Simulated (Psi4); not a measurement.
**BH$_{3}$F (charge −1): geometry relaxation (part 1 of 5)**

- system: BH$_{3}$F, charge −1
- method: MP2/2ZaPa-NR, RHF (Psi4 1.11)

The geometry comes from this level: GFN2-xTB.

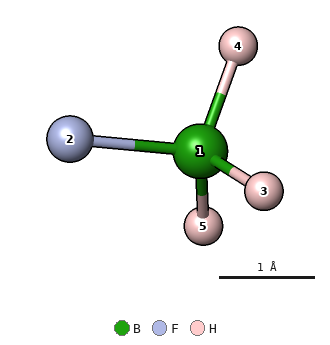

**Figure 1.** The input geometry (ball-and-stick view, seen at a tilt; atoms are numbered from 1 in the order of the input).

## Input (input.inp)
```
memory 1600 MB

molecule {
  -1 1
  B     -0.000350     0.000360    -0.057130
  F      0.012500    -0.020940     1.389230
  H      1.160070     0.011720    -0.454270
  H     -0.590550     1.012650    -0.424140
  H     -0.581670    -1.003790    -0.453700
}

set {
  basis        2ZaPa-NR
  freeze_core  true
  mp2_type     df
  scf_type     df
  geom_maxiter 50
}

energy_value = opt("mp2")
```

Launched with:
```bash
psi4 input.inp input.out -n 1
```

## The program's output
```
Psi4 1.11 release

gradient() will perform analytic gradient computation.

   => Loading Basis Set <=

    Name: 2ZAPA-NR
    Role: ORBITAL
    Keyword: BASIS

         ---------------------------------------------------------
                                   SCF
                              RHF Reference
                        1 Threads,   1525 MiB Core
         ---------------------------------------------------------

  ==> Geometry <==

    Molecular point group: c1
    Full point group: C1

    Geometry (in Angstrom), charge = -1, multiplicity = 1:

       Center              X                  Y                   Z               Mass
    ------------   -----------------  -----------------  -----------------  -----------------
         B           -0.007052203320     0.011656058217    -0.796481531820    11.009305360000
         F            0.005797796680    -0.009643941783     0.649878468180    18.998403162730
         H            1.153367796680     0.023016058217    -1.193621531820     1.007825032230
         H           -0.597252203320     1.023946058217    -1.163491531820     1.007825032230
         H           -0.588372203320    -0.992493941783    -1.193051531820     1.007825032230

  Running in c1 symmetry.

  Rotational constants: A =      4.11335  B =      0.79158  C =      0.79152 [cm^-1]
  Rotational constants: A = 123315.25312  B =  23730.96771  C =  23729.22538 [MHz]
  Nuclear repulsion =   30.296986634617177

  Charge       = -1
  Multiplicity = 1
  Electrons    = 18
  Nalpha       = 9
  Nbeta        = 9

  ==> Algorithm <==

  SCF Algorithm Type is DF.
  DIIS enabled.
  MOM disabled.
  Fractional occupation disabled.
  Guess Type is SAD.
  Energy threshold   = 1.00e-10
  Density threshold  = 1.00e-10
  Integral threshold = 1.00e-12

  ==> Primary Basis <==

  Basis Set: 2ZAPA-NR
    Blend: 2ZAPA-NR
    Number of shells: 28
    Number of basis functions: 54
    Number of Cartesian functions: 56
    Spherical Harmonics?: true
    Max angular momentum: 2

   => Loading Basis Set <=

    Name: (2ZAPA-NR AUX)
    Role: JKFIT
    Keyword: DF_BASIS_SCF

  ==> Integral Setup <==

  DFHelper Memory: AOs need 0.009 GiB; user supplied 1.118 GiB.
  SCF_SUBTYPE=INCORE selected. In-core MEM_DF algorithm will be used.
  Using in-core AOs.

  ==> MemDFJK: Density-Fitted J/K Matrices <==

    J tasked:                   Yes
    K tasked:                   Yes
    wK tasked:                   No
    Memory [MiB]:              1144
    Algorithm:                 Core
    Schwarz Cutoff:           1E-12
    Mask sparsity (%):       0.0000
    Fitting Condition:        1E-10

   => Auxiliary Basis Set <=

  Basis Set: (2ZAPA-NR AUX)
    Blend: AUG-CC-PVTZ-JKFIT
    Number of shells: 102
    Number of basis functions: 346
    Number of Cartesian functions: 427
    Spherical Harmonics?: true
    Max angular momentum: 4

  Minimum eigenvalue in the overlap matrix is 1.1573513338E-03.
  Reciprocal condition number of the overlap matrix is 1.3853782570E-04.
    Using symmetric orthogonalization.

  ==> Pre-Iterations <==

  SCF Guess: Superposition of Atomic Densities via on-the-fly atomic UHF (no occupation information).

   -------------------------
    Irrep   Nso     Nmo
   -------------------------
     A         54      54
   -------------------------
    Total      54      54
   -------------------------

  ==> Iterations <==

                           Total Energy        Delta E     RMS |[F,P]|

   @DF-RHF iter SAD:  -125.00286934311865   -1.25003e+02   0.00000e+00
   @DF-RHF iter   1:  -125.86075143105565   -8.57882e-01   6.88319e-03 ADIIS/DIIS
   @DF-RHF iter   2:  -125.91905417929713   -5.83027e-02   4.00925e-03 ADIIS/DIIS
   @DF-RHF iter   3:  -125.93380028265935   -1.47461e-02   5.22888e-04 ADIIS/DIIS
   @DF-RHF iter   4:  -125.93429147647242   -4.91194e-04   1.44693e-04 ADIIS/DIIS
   @DF-RHF iter   5:  -125.93435496554692   -6.34891e-05   2.07045e-05 DIIS
   @DF-RHF iter   6:  -125.93435700120355   -2.03566e-06   4.14890e-06 DIIS
   @DF-RHF iter   7:  -125.93435708044640   -7.92429e-08   4.74016e-07 DIIS
   @DF-RHF iter   8:  -125.93435708131923   -8.72831e-10   8.69210e-08 DIIS
   @DF-RHF iter   9:  -125.93435708134940   -3.01696e-11   1.84868e-08 DIIS
   @DF-RHF iter  10:  -125.93435708135063   -1.22213e-12   2.94242e-09 DIIS
   @DF-RHF iter  11:  -125.93435708135078   -1.56319e-13   2.87103e-10 DIIS
   @DF-RHF iter  12:  -125.93435708135087   -8.52651e-14   2.39270e-11 DIIS
  Energy and wave function converged.

  ==> Post-Iterations <==

    Orbital Energies [Eh]
    ---------------------

    Doubly Occupied:

       1A    -25.989332     2A     -7.350534     3A     -1.289285
       4A     -0.497668     5A     -0.386142     6A     -0.386091
       7A     -0.345046     8A     -0.187031     9A     -0.186714

    Virtual:

      10A      0.173314    11A      0.178158    12A      0.178187
      13A      0.193686    14A      0.266253    15A      0.266274
      16A      0.324645    17A      0.463360    18A      0.474557
      19A      0.495324    20A      0.495372    21A      0.530295
      22A      0.530407    23A      0.643075    24A      0.720102
      25A      0.775345    26A      0.775358    27A      0.914294
      28A      1.174250    29A      1.174599    30A      1.296192
      31A      1.296286    32A      1.309348    33A      1.385668
      34A      1.817937    35A      1.897765    36A      1.898373
      37A      2.007436    38A      2.057152    39A      2.057334
      40A      2.209546    41A      2.260306    42A      2.260802
      43A      2.403147    44A      2.662331    45A      2.662600
      46A      2.894988    47A      2.973191    48A      2.974896
      49A      3.081991    50A      4.439043    51A      4.439065
      52A      4.602442    53A      4.602724    54A      4.827591

    Final Occupation by Irrep:
              A
    DOCC [     9 ]
    NA   [     9 ]
    NB   [     9 ]

  @DF-RHF Final Energy:  -125.93435708135087

   => Energetics <=

    Nuclear Repulsion Energy =             30.2969866346171770
    One-Electron Energy =                -239.2270012845020517
    Two-Electron Energy =                  82.9956575685339999
    Total Energy =                       -125.9343570813508677

Computation Completed

Properties will be evaluated at   0.000000,   0.000000,   0.000000 [a0]

Properties computed using the SCF density matrix

 Multipole Moments:

 ------------------------------------------------------------------------------------
     Multipole            Electronic (a.u.)      Nuclear  (a.u.)        Total (a.u.)
 ------------------------------------------------------------------------------------

 L = 1.  Multiply by 2.5417464519 to convert [e a0] to [Debye]
 Dipole X            :          0.0376675           -0.0289836            0.0086839
 Dipole Y            :         -0.0645779            0.0490440           -0.0155339
 Dipole Z            :          4.0636457           -3.1816677            0.8819780
 Magnitude           :                                                    0.8821575

 ------------------------------------------------------------------------------------

	total time  =          0 seconds =       0.00 minutes

  //>>>>>>>>>>>>>>>>>>>>>>>>>>>>>>>>>>>//
  //               DFMP2               //
  //<<<<<<<<<<<<<<<<<<<<<<<<<<<<<<<<<<<//

   => Loading Basis Set <=

    Name: (2ZAPA-NR AUX)
    Role: RIFIT
    Keyword: DF_BASIS_MP2

	 --------------------------------------------------------
	                          DF-MP2
	      2nd-Order Density-Fitted Moller-Plesset Theory
	              RMP2 Wavefunction,   1 Threads

	 --------------------------------------------------------

   => Auxiliary Basis Set <=

  Basis Set: (2ZAPA-NR AUX)
    Blend: AUG-CC-PVTZ-RI
    Number of shells: 98
    Number of basis functions: 350
    Number of Cartesian functions: 437
    Spherical Harmonics?: true
    Max angular momentum: 4

	 --------------------------------------------------------
	                 NBF =    54, NAUX =   350
	 --------------------------------------------------------
	   CLASS    FOCC     OCC    AOCC    AVIR     VIR    FVIR
	   PAIRS       2       9       7      45      45       0
	 --------------------------------------------------------

  DFHelper Memory: AOs need 0.009 GiB; user supplied 1.118 GiB.
  SCF_SUBTYPE=INCORE selected. In-core MEM_DF algorithm will be used.
  Using in-core AOs.

         ------------------------------------------------------------
                                     CPHF
         ------------------------------------------------------------

  ==> Geometry <==

    Molecular point group: c1
    Full point group: C1

    Geometry (in Angstrom), charge = -1, multiplicity = 1:

       Center              X                  Y                   Z               Mass
    ------------   -----------------  -----------------  -----------------  -----------------
         B           -0.007052203320     0.011656058217    -0.796481531820    11.009305360000
         F            0.005797796680    -0.009643941783     0.649878468180    18.998403162730
         H            1.153367796680     0.023016058217    -1.193621531820     1.007825032230
         H           -0.597252203320     1.023946058217    -1.163491531820     1.007825032230
         H           -0.588372203320    -0.992493941783    -1.193051531820     1.007825032230

  Nuclear repulsion =   30.296986634617177
  Reference energy  = -125.934357081350868

  ==> Basis Set <==

  Basis Set: 2ZAPA-NR
    Blend: 2ZAPA-NR
    Number of shells: 28
    Number of basis functions: 54
    Number of Cartesian functions: 56
    Spherical Harmonics?: true
    Max angular momentum: 2

   Number of roots    =         1
   Preconditioning    =    JACOBI
   Convergence cutoff =     1E-06
   Maximum iterations =       100

   => Auxiliary Basis Set <=

  Basis Set: (2ZAPA-NR AUX)
    Blend: AUG-CC-PVTZ-JKFIT
    Number of shells: 102
    Number of basis functions: 346
    Number of Cartesian functions: 427
    Spherical Harmonics?: true
    Max angular momentum: 4

  ==> CPHF Iterations <==

  => Iterations <=

             Iter  Converged  Remaining    Residual
  CGR           1          0          1   9.591E-02
  CGR           2          0          1   1.316E-02
  CGR           3          0          1   4.578E-03
  CGR           4          0          1   8.062E-04
  CGR           5          0          1   1.107E-04
  CGR           6          0          1   2.467E-05
  CGR           7          0          1   4.498E-06
  CGR           8          1          0   3.297E-07

    CGRSolver converged.

  ==> DFCorrGrad: Density-Fitted Correlated Gradients <==

    Integrals threads:           1
    Memory [GiB]:            1.118
    Schwarz Cutoff:          0E+00
    Fitting Condition:       1E-10

   => Auxiliary Basis Set <=

  Basis Set: (2ZAPA-NR AUX)
    Blend: AUG-CC-PVTZ-JKFIT
    Number of shells: 102
    Number of basis functions: 346
    Number of Cartesian functions: 427
    Spherical Harmonics?: true
    Max angular momentum: 4

	-----------------------------------------------------------
	 ==================> DF-MP2 Energies <====================
	-----------------------------------------------------------
	 Reference Energy          =    -125.9343570813508677 [Eh]
	 Singles Energy            =      -0.0000000000000000 [Eh]
	 Same-Spin Energy          =      -0.0734402852355028 [Eh]
	 Opposite-Spin Energy      =      -0.2430153446673500 [Eh]
	 Correlation Energy        =      -0.3164556299028528 [Eh]
	 Total Energy              =    -126.2508127112537153 [Eh]
	-----------------------------------------------------------
	 ================> DF-SCS-MP2 Energies <==================
	-----------------------------------------------------------
	 SCS Same-Spin Scale       =       0.3333333333333333 [-]
	 SCS Opposite-Spin Scale   =       1.2000000000000000 [-]
	 SCS Same-Spin Energy      =      -0.0244800950785009 [Eh]
	 SCS Opposite-Spin Energy  =      -0.2916184136008200 [Eh]
	 SCS Correlation Energy    =      -0.3160985086793209 [Eh]
	 SCS Total Energy          =    -126.2504555900301852 [Eh]
	-----------------------------------------------------------

  -Total Gradient:
     Atom            X                  Y                   Z
    ------   -----------------  -----------------  -----------------
       1        0.000203176185    -0.000589026888     0.001845456186
       2       -0.000185953413     0.000311306332    -0.020658332938
       3       -0.008906413385    -0.000110007241     0.006387897932
       4        0.004334435424    -0.007418964727     0.005993154732
       5        0.004554755190     0.007806692524     0.006431824087

	total time  =          1 seconds =       0.02 minutes

    			-----------------------------------------

    			 OPTKING 3.0: for geometry optimizations

    			        with contributions from

    			-----------------------------------------

	                            ===> Fragment 1 <==

	 Z (Atomic Numbers)          Masses                          Geom
	       5.000000            11.009305         -0.01332673  0.02202676 -1.50513196
	       9.000000            18.998403          0.01095625 -0.01822441  1.22809232
	       1.000000             1.007825          2.17954926  0.04349405 -2.25561779
	       1.000000             1.007825         -1.12864309  1.93497762 -2.19868034
	       1.000000             1.007825         -1.11186232 -1.87554173 -2.25454065
```

Timing: the Psi4 run behind this (5 atoms in its input) needed 5.1 s on one thread of Intel Xeon Platinum 8488C (Sapphire Rapids). The host was shared, so the time is rough.
